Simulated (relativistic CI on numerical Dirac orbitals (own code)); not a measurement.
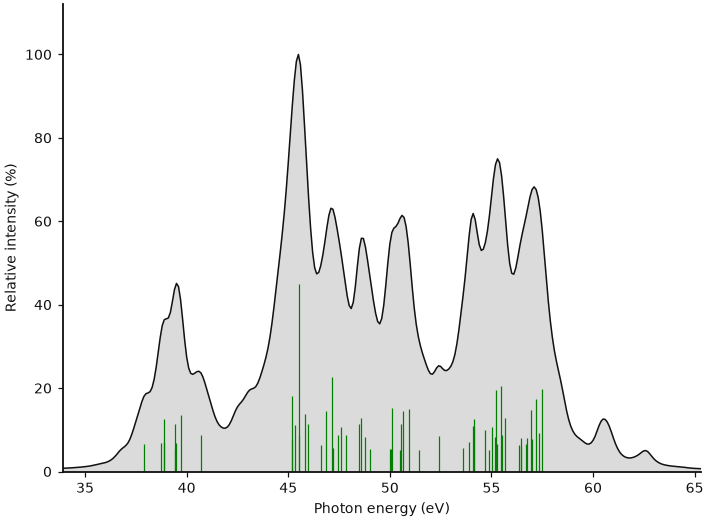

Computed core-level spectrum (absorption) of an ion of charge +4 in a field of D4h symmetry with 10Dq = 43,600, Ds = −860, Dt = −210 cm⁻¹. Sticks are the strongest transitions, on a scale of their own. Multiplet model: relativistic Dirac–Coulomb–Breit theory, one configuration a step, Slater integrals scaled by 0.7, 300 K, Voigt broadening (Lorentzian 0.6 eV, Gaussian 0.3 eV full widths), computed with a radial Dirac CI code.

Q: Identify the element and the shell or line.

A: O₂,₃ X-ray absorption of W V (W⁴⁺), initial configuration [Xe] 4f¹⁴ 5d². The main maxima lie at 39.5 eV (45), 40.6 eV (24), 45.5 eV (100), 47.1 eV (63), 48.6 eV (56), 50.6 eV (61), 52.4 eV (25), 54.1 eV (62), 55.3 eV (75), 57.1 eV (68) and 60.5 eV (13), heights in % of the largest; the centroid is at 49.5 eV. The ground state has S = 0.98.

Known limits: free-ion energies, so absolute edge positions are off by a few eV from solids; core and valence shell share one n, so the strongest features autoionise and are far broader and can lie several eV off in experiment.
